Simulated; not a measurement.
## WNH₈: molecular dynamics (part 1 of 5)

The run: molecular dynamics of WNH₈, multiplicity 2. Method and program: UKS PBE0-D4/def2-mTZVP.

It belongs to a series of runs on one base structure; here: dynamics from the highest image of the converged band. Figures and captions count atoms from 1; the log counts them from 0 in places.

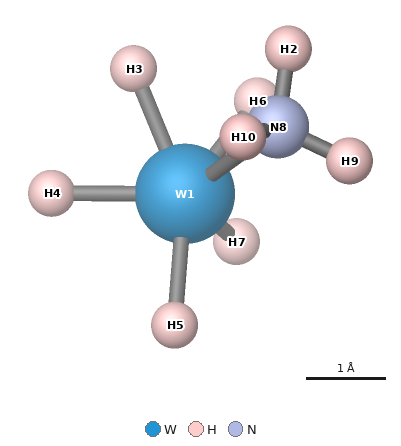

Figure 1. The structure as given in the input (ball-and-stick view, seen at a tilt; atoms are numbered from 1 in the order of the input). Sticks mark near contacts. Bond lengths as drawn: H–N 1.02 Å, H–W 1.71 to 1.81 Å and N–W 2.18 Å.

Key numbers:

```json
{"quantity": "outcome", "value": "finished"}
{"quantity": "mean temperature over the second half", "value": "78 K"}
{"quantity": "trajectory", "value": "165 steps, 82.5 fs"}
{"quantity": "ensemble", "value": "nve"}
{"quantity": "temperature in the input", "value": "100.0 K"}
{"quantity": "time step", "value": "0.5 fs"}
{"quantity": "potential energy (last step)", "value": "−3440.9260 eV"}
{"quantity": "mean-field energy (last step)", "value": "−3440.7747 eV"}
{"quantity": "⟨S²⟩ (last step)", "value": "0.758"}
{"quantity": "largest force (length of the vector) (last step)", "value": "0.999 eV/Å"}
{"quantity": "hardware", "value": "2 threads of Arm Neoverse V1, 24 GiB of memory available, shared host"}
{"quantity": "wall time", "value": "8.7 min (CPU time 17 min)"}
{"quantity": "peak memory", "value": "0.2 GiB"}
```

Remarks:

So short a trajectory is not equilibrated.

The input:
```yaml
crystal:
  periodic: [false, false, false]
  atoms:
    - { symbol: W, position_ang: [-0.142969, 0.261441, 0.347591] }
    - { symbol: H, position_ang: [0.824395, -0.749428, 2.66323] }
    - { symbol: H, position_ang: [1.559826, 0.418185, 0.621457] }
    - { symbol: H, position_ang: [0.483657, 1.731723, -0.251492] }
    - { symbol: H, position_ang: [-1.747022, 1.095863, 0.374091] }
    - { symbol: H, position_ang: [0.760598, -1.224108, 0.253214] }
    - { symbol: H, position_ang: [-0.692415, -0.7663, -0.899123] }
    - { symbol: "N", position_ang: [-0.063037, -0.30606, 2.445874] }
    - { symbol: H, position_ang: [-0.806114, -0.960993, 2.686089] }
    - { symbol: H, position_ang: [-0.176922, 0.499677, 3.05907] }
magnetization:
  spin_polarized: true
  initial_magnetization: 1
basis:
  gaussian: { orbitals: def2-mTZVP }
hamiltonian:
  xc: pbe0
  dispersion: d4
md:
  timestep: 0.5
  n_steps: 165
  ensemble: nve
  temperature: 100.0
  initial_velocities: maxwell_boltzmann
  seed: 9598
```

Launched with:
```bash
dft run input.yaml --threads 2 --pin off --max-ram 3072MiB --backend cpu --events-out ev --progress --plain --runs-dir out
```

The program's output:
```
Engine: dft, aarch64-unknown-linux-gnu
Functional definition: PBE0
  parameter a = 0.25
  parameter kappa = 0.804
  parameter beta = 0.06672455060314922
  exchange = (1 - a)*pbe_x(kappa = kappa, mu = beta*pi^2/3) + a*exact_x
  correlation = pbe_c(beta = beta)
916 factors; integrals over basis functions are off by at most 5.4e-4 eV
mean field evaluation 1: about -3436.8903 eV, gradient 3.2e1 eV
mean field evaluation 2: about -3435.3135 eV, gradient 3.7e1 eV
mean field evaluation 4: about -3440.7281 eV, gradient 8.0e-1 eV
mean field evaluation 8: about -3440.8024 eV, gradient 1.0e-1 eV
mean field evaluation 16: about -3440.8028 eV, gradient 1.6e-3 eV
mean field -3440.80276698 eV, -126.4471694265 hartree, gradient 6.8e-5 eV, S^2 0.758946; 2 other end points of the search recorded, 0 dependent functions left out
the calculation of the forces begins
reference -3440.80280199 eV, -126.4471707132 hartree; 15, 14 occupied and 64, 65 virtual orbitals, 916 factors
md step     0: t =     0.00 fs  T =   100.0 K  F+E_penalty+E_count = -3440.95364685 eV  E_kin = 0.103408 eV  conserved = -3440.85023885 eV  (44 SCF iters)
these checks for a lower state are left out or cut short: starts, cluster_reference, orbital_swaps, neighbouring_geometries, increment
916 factors; integrals over basis functions are off by at most 5.4e-4 eV
mean field evaluation 32: about -3440.8010 eV, gradient 2.2e-5 eV
mean field -3440.80098959 eV, -126.4471041087 hartree, gradient 2.3e-5 eV, S^2 0.759016; 0 other end points of the search recorded, 0 dependent functions left out
the calculation of the forces begins
reference -3440.80102462 eV, -126.4471053961 hartree; 15, 14 occupied and 64, 65 virtual orbitals, 916 factors
md step     1: t =     0.50 fs  T =    98.3 K  F+E_penalty+E_count = -3440.95182747 eV  E_kin = 0.101620 eV  conserved = -3440.85020779 eV  (41 SCF iters, 7 dispersion substeps)
[... from here on the SCF iterations and repeated set-up lines of each step are left out, up to the last step ...]
md step     2: t =     1.00 fs  T =    93.5 K  F+E_penalty+E_count = -3440.94677986 eV  E_kin = 0.096648 eV  conserved = -3440.85013187 eV  (40 SCF iters, 7 dispersion substeps)
md step     3: t =     1.50 fs  T =    86.7 K  F+E_penalty+E_count = -3440.93968066 eV  E_kin = 0.089641 eV  conserved = -3440.85004012 eV  (41 SCF iters, 7 dispersion substeps)
md step     4: t =     2.00 fs  T =    79.3 K  F+E_penalty+E_count = -3440.93196155 eV  E_kin = 0.081997 eV  conserved = -3440.84996419 eV  (40 SCF iters, 7 dispersion substeps)
md step     5: t =     2.50 fs  T =    72.4 K  F+E_penalty+E_count = -3440.92481353 eV  E_kin = 0.074887 eV  conserved = -3440.84992648 eV  (42 SCF iters, 7 dispersion substeps)
md step     6: t =     3.00 fs  T =    66.6 K  F+E_penalty+E_count = -3440.91883395 eV  E_kin = 0.068901 eV  conserved = -3440.84993263 eV  (42 SCF iters, 7 dispersion substeps)
md step     7: t =     3.50 fs  T =    61.9 K  F+E_penalty+E_count = -3440.91393624 eV  E_kin = 0.063966 eV  conserved = -3440.84997057 eV  (42 SCF iters, 7 dispersion substeps)
md step     8: t =     4.00 fs  T =    57.6 K  F+E_penalty+E_count = -3440.90953799 eV  E_kin = 0.059522 eV  conserved = -3440.85001609 eV  (42 SCF iters, 7 dispersion substeps)
md step     9: t =     4.50 fs  T =    53.1 K  F+E_penalty+E_count = -3440.90493997 eV  E_kin = 0.054897 eV  conserved = -3440.85004262 eV  (42 SCF iters, 7 dispersion substeps)
md step    10: t =     5.00 fs  T =    48.1 K  F+E_penalty+E_count = -3440.89974038 eV  E_kin = 0.049708 eV  conserved = -3440.85003243 eV  (42 SCF iters, 7 dispersion substeps)
md step    11: t =     5.50 fs  T =    42.7 K  F+E_penalty+E_count = -3440.89410967 eV  E_kin = 0.044125 eV  conserved = -3440.84998497 eV  (42 SCF iters, 7 dispersion substeps)
md step    12: t =     6.00 fs  T =    37.6 K  F+E_penalty+E_count = -3440.88879239 eV  E_kin = 0.038873 eV  conserved = -3440.84991954 eV  (42 SCF iters, 7 dispersion substeps)
md step    13: t =     6.50 fs  T =    33.8 K  F+E_penalty+E_count = -3440.88480310 eV  E_kin = 0.034935 eV  conserved = -3440.84986816 eV  (42 SCF iters, 7 dispersion substeps)
md step    14: t =     7.00 fs  T =    32.0 K  F+E_penalty+E_count = -3440.88293120 eV  E_kin = 0.033071 eV  conserved = -3440.84985994 eV  (42 SCF iters, 7 dispersion substeps)
md step    15: t =     7.50 fs  T =    32.3 K  F+E_penalty+E_count = -3440.88329567 eV  E_kin = 0.033391 eV  conserved = -3440.84990468 eV  (42 SCF iters, 7 dispersion substeps)
md step    16: t =     8.00 fs  T =    34.1 K  F+E_penalty+E_count = -3440.88519895 eV  E_kin = 0.035213 eV  conserved = -3440.84998575 eV  (40 SCF iters, 7 dispersion substeps)
md step    17: t =     8.50 fs  T =    36.1 K  F+E_penalty+E_count = -3440.88738233 eV  E_kin = 0.037314 eV  conserved = -3440.85006835 eV  (42 SCF iters, 7 dispersion substeps)
md step    18: t =     9.00 fs  T =    37.2 K  F+E_penalty+E_count = -3440.88856218 eV  E_kin = 0.038445 eV  conserved = -3440.85011692 eV  (42 SCF iters, 7 dispersion substeps)
md step    19: t =     9.50 fs  T =    36.6 K  F+E_penalty+E_count = -3440.88798041 eV  E_kin = 0.037869 eV  conserved = -3440.85011166 eV  (42 SCF iters, 7 dispersion substeps)
md step    20: t =    10.00 fs  T =    34.5 K  F+E_penalty+E_count = -3440.88571531 eV  E_kin = 0.035660 eV  conserved = -3440.85005577 eV  (40 SCF iters, 7 dispersion substeps)
md step    21: t =    10.50 fs  T =    31.6 K  F+E_penalty+E_count = -3440.88263592 eV  E_kin = 0.032664 eV  conserved = -3440.84997221 eV  (46 SCF iters, 7 dispersion substeps)
md step    22: t =    11.00 fs  T =    29.2 K  F+E_penalty+E_count = -3440.88004625 eV  E_kin = 0.030153 eV  conserved = -3440.84989328 eV  (41 SCF iters, 7 dispersion substeps)
md step    23: t =    11.50 fs  T =    28.4 K  F+E_penalty+E_count = -3440.87918098 eV  E_kin = 0.029333 eV  conserved = -3440.84984772 eV  (42 SCF iters, 7 dispersion substeps)
md step    24: t =    12.00 fs  T =    29.9 K  F+E_penalty+E_count = -3440.88075493 eV  E_kin = 0.030905 eV  conserved = -3440.84985008 eV  (42 SCF iters, 7 dispersion substeps)
md step    25: t =    12.50 fs  T =    33.7 K  F+E_penalty+E_count = -3440.88473450 eV  E_kin = 0.034839 eV  conserved = -3440.84989589 eV  (43 SCF iters, 7 dispersion substeps)
md step    26: t =    13.00 fs  T =    39.1 K  F+E_penalty+E_count = -3440.89040743 eV  E_kin = 0.040443 eV  conserved = -3440.84996416 eV  (43 SCF iters, 7 dispersion substeps)
md step    27: t =    13.50 fs  T =    45.1 K  F+E_penalty+E_count = -3440.89671232 eV  E_kin = 0.046686 eV  conserved = -3440.85002596 eV  (44 SCF iters, 7 dispersion substeps)
md step    28: t =    14.00 fs  T =    50.9 K  F+E_penalty+E_count = -3440.90269172 eV  E_kin = 0.052636 eV  conserved = -3440.85005606 eV  (43 SCF iters, 7 dispersion substeps)
md step    29: t =    14.50 fs  T =    55.9 K  F+E_penalty+E_count = -3440.90788462 eV  E_kin = 0.057841 eV  conserved = -3440.85004386 eV  (43 SCF iters, 7 dispersion substeps)
md step    30: t =    15.00 fs  T =    60.4 K  F+E_penalty+E_count = -3440.91248651 eV  E_kin = 0.062487 eV  conserved = -3440.84999953 eV  (43 SCF iters, 7 dispersion substeps)
md step    31: t =    15.50 fs  T =    65.0 K  F+E_penalty+E_count = -3440.91718579 eV  E_kin = 0.067235 eV  conserved = -3440.84995115 eV  (43 SCF iters, 7 dispersion substeps)
md step    32: t =    16.00 fs  T =    70.4 K  F+E_penalty+E_count = -3440.92272596 eV  E_kin = 0.072794 eV  conserved = -3440.84993180 eV  (43 SCF iters, 7 dispersion substeps)
md step    33: t =    16.50 fs  T =    76.8 K  F+E_penalty+E_count = -3440.92939699 eV  E_kin = 0.079436 eV  conserved = -3440.84996146 eV  (43 SCF iters, 7 dispersion substeps)
md step    34: t =    17.00 fs  T =    83.8 K  F+E_penalty+E_count = -3440.93673057 eV  E_kin = 0.086696 eV  conserved = -3440.85003467 eV  (43 SCF iters, 7 dispersion substeps)
md step    35: t =    17.50 fs  T =    90.4 K  F+E_penalty+E_count = -3440.94358508 eV  E_kin = 0.093463 eV  conserved = -3440.85012251 eV  (43 SCF iters, 7 dispersion substeps)
md step    36: t =    18.00 fs  T =    95.2 K  F+E_penalty+E_count = -3440.94858981 eV  E_kin = 0.098402 eV  conserved = -3440.85018781 eV  (44 SCF iters, 7 dispersion substeps)
md step    37: t =    18.50 fs  T =    97.2 K  F+E_penalty+E_count = -3440.95071876 eV  E_kin = 0.100515 eV  conserved = -3440.85020368 eV  (43 SCF iters, 7 dispersion substeps)
md step    38: t =    19.00 fs  T =    96.3 K  F+E_penalty+E_count = -3440.94971127 eV  E_kin = 0.099546 eV  conserved = -3440.85016479 eV  (43 SCF iters, 7 dispersion substeps)
md step    39: t =    19.50 fs  T =    92.9 K  F+E_penalty+E_count = -3440.94616087 eV  E_kin = 0.096073 eV  conserved = -3440.85008770 eV  (43 SCF iters, 7 dispersion substeps)
md step    40: t =    20.00 fs  T =    88.3 K  F+E_penalty+E_count = -3440.94126277 eV  E_kin = 0.091261 eV  conserved = -3440.85000224 eV  (44 SCF iters, 7 dispersion substeps)
md step    41: t =    20.50 fs  T =    83.6 K  F+E_penalty+E_count = -3440.93635027 eV  E_kin = 0.086411 eV  conserved = -3440.84993902 eV  (45 SCF iters, 7 dispersion substeps)
md step    42: t =    21.00 fs  T =    79.8 K  F+E_penalty+E_count = -3440.93241522 eV  E_kin = 0.082497 eV  conserved = -3440.84991794 eV  (44 SCF iters, 7 dispersion substeps)
md step    43: t =    21.50 fs  T =    77.2 K  F+E_penalty+E_count = -3440.92979482 eV  E_kin = 0.079853 eV  conserved = -3440.84994139 eV  (59 SCF iters, 7 dispersion substeps)
md step    44: t =    22.00 fs  T =    75.6 K  F+E_penalty+E_count = -3440.92813242 eV  E_kin = 0.078138 eV  conserved = -3440.84999426 eV  (45 SCF iters, 7 dispersion substeps)
md step    45: t =    22.50 fs  T =    74.0 K  F+E_penalty+E_count = -3440.92661317 eV  E_kin = 0.076563 eV  conserved = -3440.85005031 eV  (45 SCF iters, 7 dispersion substeps)
md step    46: t =    23.00 fs  T =    71.8 K  F+E_penalty+E_count = -3440.92437565 eV  E_kin = 0.074293 eV  conserved = -3440.85008229 eV  (44 SCF iters, 7 dispersion substeps)
md step    47: t =    23.50 fs  T =    68.5 K  F+E_penalty+E_count = -3440.92093715 eV  E_kin = 0.070864 eV  conserved = -3440.85007291 eV  (45 SCF iters, 7 dispersion substeps)
md step    48: t =    24.00 fs  T =    64.2 K  F+E_penalty+E_count = -3440.91646047 eV  E_kin = 0.066437 eV  conserved = -3440.85002298 eV  (45 SCF iters, 7 dispersion substeps)
md step    49: t =    24.50 fs  T =    59.7 K  F+E_penalty+E_count = -3440.91173531 eV  E_kin = 0.061782 eV  conserved = -3440.84995307 eV  (45 SCF iters, 7 dispersion substeps)
md step    50: t =    25.00 fs  T =    56.0 K  F+E_penalty+E_count = -3440.90785380 eV  E_kin = 0.057958 eV  conserved = -3440.84989578 eV  (45 SCF iters, 7 dispersion substeps)
md step    51: t =    25.50 fs  T =    54.0 K  F+E_penalty+E_count = -3440.90570576 eV  E_kin = 0.055826 eV  conserved = -3440.84987989 eV  (45 SCF iters, 7 dispersion substeps)
md step    52: t =    26.00 fs  T =    53.8 K  F+E_penalty+E_count = -3440.90553708 eV  E_kin = 0.055623 eV  conserved = -3440.84991449 eV  (45 SCF iters, 7 dispersion substeps)
md step    53: t =    26.50 fs  T =    55.0 K  F+E_penalty+E_count = -3440.90681196 eV  E_kin = 0.056829 eV  conserved = -3440.84998320 eV  (44 SCF iters, 7 dispersion substeps)
md step    54: t =    27.00 fs  T =    56.5 K  F+E_penalty+E_count = -3440.90846501 eV  E_kin = 0.058412 eV  conserved = -3440.85005276 eV  (45 SCF iters, 7 dispersion substeps)
md step    55: t =    27.50 fs  T =    57.4 K  F+E_penalty+E_count = -3440.90941284 eV  E_kin = 0.059322 eV  conserved = -3440.85009046 eV  (45 SCF iters, 7 dispersion substeps)
md step    56: t =    28.00 fs  T =    57.0 K  F+E_penalty+E_count = -3440.90906140 eV  E_kin = 0.058982 eV  conserved = -3440.85007955 eV  (45 SCF iters, 7 dispersion substeps)
md step    57: t =    28.50 fs  T =    55.6 K  F+E_penalty+E_count = -3440.90756989 eV  E_kin = 0.057544 eV  conserved = -3440.85002544 eV  (45 SCF iters, 7 dispersion substeps)
md step    58: t =    29.00 fs  T =    54.0 K  F+E_penalty+E_count = -3440.90577082 eV  E_kin = 0.055819 eV  conserved = -3440.84995193 eV  (45 SCF iters, 7 dispersion substeps)
md step    59: t =    29.50 fs  T =    53.1 K  F+E_penalty+E_count = -3440.90480304 eV  E_kin = 0.054913 eV  conserved = -3440.84989023 eV  (45 SCF iters, 7 dispersion substeps)
md step    60: t =    30.00 fs  T =    53.9 K  F+E_penalty+E_count = -3440.90562429 eV  E_kin = 0.055758 eV  conserved = -3440.84986640 eV  (45 SCF iters, 7 dispersion substeps)
md step    61: t =    30.50 fs  T =    56.8 K  F+E_penalty+E_count = -3440.90860345 eV  E_kin = 0.058712 eV  conserved = -3440.84989107 eV  (44 SCF iters, 7 dispersion substeps)
md step    62: t =    31.00 fs  T =    61.3 K  F+E_penalty+E_count = -3440.91335359 eV  E_kin = 0.063398 eV  conserved = -3440.84995545 eV  (46 SCF iters, 7 dispersion substeps)
md step    63: t =    31.50 fs  T =    66.6 K  F+E_penalty+E_count = -3440.91886987 eV  E_kin = 0.068835 eV  conserved = -3440.85003476 eV  (46 SCF iters, 7 dispersion substeps)
md step    64: t =    32.00 fs  T =    71.4 K  F+E_penalty+E_count = -3440.92391724 eV  E_kin = 0.073819 eV  conserved = -3440.85009791 eV  (46 SCF iters, 7 dispersion substeps)
md step    65: t =    32.50 fs  T =    74.8 K  F+E_penalty+E_count = -3440.92751631 eV  E_kin = 0.077397 eV  conserved = -3440.85011978 eV  (46 SCF iters, 7 dispersion substeps)
md step    66: t =    33.00 fs  T =    76.6 K  F+E_penalty+E_count = -3440.92933323 eV  E_kin = 0.079241 eV  conserved = -3440.85009211 eV  (46 SCF iters, 7 dispersion substeps)
md step    67: t =    33.50 fs  T =    77.1 K  F+E_penalty+E_count = -3440.92980301 eV  E_kin = 0.079774 eV  conserved = -3440.85002869 eV  (46 SCF iters, 7 dispersion substeps)
md step    68: t =    34.00 fs  T =    77.3 K  F+E_penalty+E_count = -3440.92991010 eV  E_kin = 0.079949 eV  conserved = -3440.84996096 eV  (46 SCF iters, 7 dispersion substeps)
md step    69: t =    34.50 fs  T =    78.1 K  F+E_penalty+E_count = -3440.93069978 eV  E_kin = 0.080776 eV  conserved = -3440.84992359 eV  (46 SCF iters, 7 dispersion substeps)
md step    70: t =    35.00 fs  T =    80.1 K  F+E_penalty+E_count = -3440.93274524 eV  E_kin = 0.082809 eV  conserved = -3440.84993621 eV  (50 SCF iters, 7 dispersion substeps)
md step    71: t =    35.50 fs  T =    83.0 K  F+E_penalty+E_count = -3440.93584745 eV  E_kin = 0.085855 eV  conserved = -3440.84999245 eV  (45 SCF iters, 7 dispersion substeps)
md step    72: t =    36.00 fs  T =    86.1 K  F+E_penalty+E_count = -3440.93913318 eV  E_kin = 0.089070 eV  conserved = -3440.85006362 eV  (45 SCF iters, 7 dispersion substeps)
md step    73: t =    36.50 fs  T =    88.4 K  F+E_penalty+E_count = -3440.94149484 eV  E_kin = 0.091380 eV  conserved = -3440.85011475 eV  (45 SCF iters, 7 dispersion substeps)
md step    74: t =    37.00 fs  T =    89.0 K  F+E_penalty+E_count = -3440.94213036 eV  E_kin = 0.092008 eV  conserved = -3440.85012226 eV  (45 SCF iters, 7 dispersion substeps)
md step    75: t =    37.50 fs  T =    87.8 K  F+E_penalty+E_count = -3440.94091193 eV  E_kin = 0.090828 eV  conserved = -3440.85008382 eV  (46 SCF iters, 7 dispersion substeps)
md step    76: t =    38.00 fs  T =    85.5 K  F+E_penalty+E_count = -3440.93842787 eV  E_kin = 0.088411 eV  conserved = -3440.85001730 eV  (45 SCF iters, 7 dispersion substeps)
md step    77: t =    38.50 fs  T =    82.9 K  F+E_penalty+E_count = -3440.93570840 eV  E_kin = 0.085757 eV  conserved = -3440.84995164 eV  (45 SCF iters, 7 dispersion substeps)
md step    78: t =    39.00 fs  T =    81.1 K  F+E_penalty+E_count = -3440.93377473 eV  E_kin = 0.083860 eV  conserved = -3440.84991449 eV  (45 SCF iters, 7 dispersion substeps)
md step    79: t =    39.50 fs  T =    80.5 K  F+E_penalty+E_count = -3440.93320643 eV  E_kin = 0.083285 eV  conserved = -3440.84992114 eV  (44 SCF iters, 7 dispersion substeps)
md step    80: t =    40.00 fs  T =    81.2 K  F+E_penalty+E_count = -3440.93390094 eV  E_kin = 0.083932 eV  conserved = -3440.84996874 eV  (46 SCF iters, 7 dispersion substeps)
md step    81: t =    40.50 fs  T =    82.3 K  F+E_penalty+E_count = -3440.93511675 eV  E_kin = 0.085079 eV  conserved = -3440.85003770 eV  (46 SCF iters, 7 dispersion substeps)
md step    82: t =    41.00 fs  T =    82.9 K  F+E_penalty+E_count = -3440.93577969 eV  E_kin = 0.085680 eV  conserved = -3440.85009939 eV  (47 SCF iters, 7 dispersion substeps)
md step    83: t =    41.50 fs  T =    82.0 K  F+E_penalty+E_count = -3440.93493172 eV  E_kin = 0.084805 eV  conserved = -3440.85012712 eV  (48 SCF iters, 7 dispersion substeps)
md step    84: t =    42.00 fs  T =    79.3 K  F+E_penalty+E_count = -3440.93214809 eV  E_kin = 0.082041 eV  conserved = -3440.85010684 eV  (47 SCF iters, 7 dispersion substeps)
md step    85: t =    42.50 fs  T =    75.1 K  F+E_penalty+E_count = -3440.92775393 eV  E_kin = 0.077710 eV  conserved = -3440.85004392 eV  (48 SCF iters, 7 dispersion substeps)
md step    86: t =    43.00 fs  T =    70.4 K  F+E_penalty+E_count = -3440.92273641 eV  E_kin = 0.072774 eV  conserved = -3440.84996258 eV  (48 SCF iters, 7 dispersion substeps)
md step    87: t =    43.50 fs  T =    66.2 K  F+E_penalty+E_count = -3440.91836512 eV  E_kin = 0.068469 eV  conserved = -3440.84989634 eV  (47 SCF iters, 7 dispersion substeps)
md step    88: t =    44.00 fs  T =    63.6 K  F+E_penalty+E_count = -3440.91567262 eV  E_kin = 0.065800 eV  conserved = -3440.84987226 eV  (48 SCF iters, 7 dispersion substeps)
md step    89: t =    44.50 fs  T =    63.0 K  F+E_penalty+E_count = -3440.91503781 eV  E_kin = 0.065141 eV  conserved = -3440.84989710 eV  (48 SCF iters, 7 dispersion substeps)
md step    90: t =    45.00 fs  T =    63.9 K  F+E_penalty+E_count = -3440.91608131 eV  E_kin = 0.066127 eV  conserved = -3440.84995420 eV  (47 SCF iters, 7 dispersion substeps)
```
